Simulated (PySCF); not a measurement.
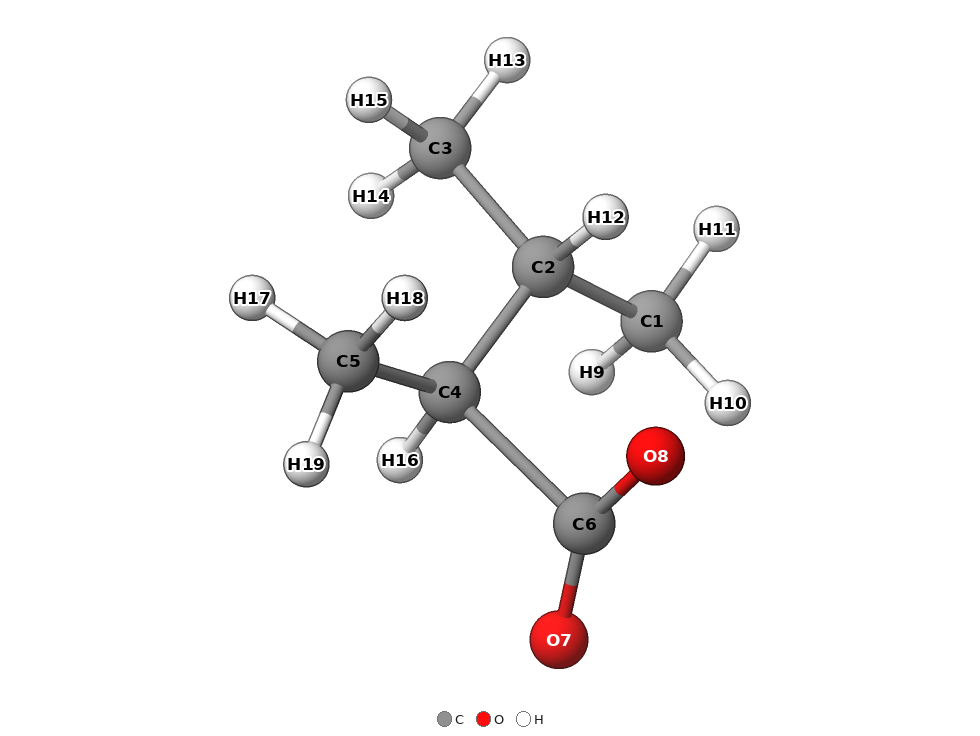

Charge 0, doublet. Computed geometry: GFN2-xTB optimisation. No frequency run is at hand to confirm it as a minimum. Computed with UKS B3LYP, pcH-1 on C H O, non-relativistic (PySCF 2.14.0). Fermi-contact and spin-dipolar terms alone, no spin-orbit part.

Which nucleus has the largest dipolar (anisotropic) hyperfine coupling?

13C at C4: principal values −48.7, −48.4, 97.1 MHz.

List the isotropic and dipolar parts for the nuclei with the largest dipolar parts, one of each equivalent set.

| atom | isotope | a_iso (MHz) | dipolar part (MHz) |
| --- | --- | --- | --- |
| C4 | 13C | 113.1 | −48.7, −48.4, 97.1 |
| O7 | 17O | −27.6 | −85.1, 41.2, 43.9 |
| O8 | 17O | −15.9 | −62.3, 30.8, 31.5 |
| H16 | 1H | −21.8 | −22.3, −2.7, 25.0 |
| C6 | 13C | −64.4 | −10.0, 1.1, 8.9 |
| C3 | 13C | 30.4 | −4.2, −4.1, 8.3 |
| H19 | 1H | 26.5 | −4.4, −3.1, 7.4 |
| H12 | 1H | 3.3 | −4.9, −1.7, 6.6 |

The PySCF run behind this (19 atoms in its input) took 2.4 min (wall time) on one thread of Arm Neoverse N1, with a peak memory of 1 GiB. The host was shared with other jobs.
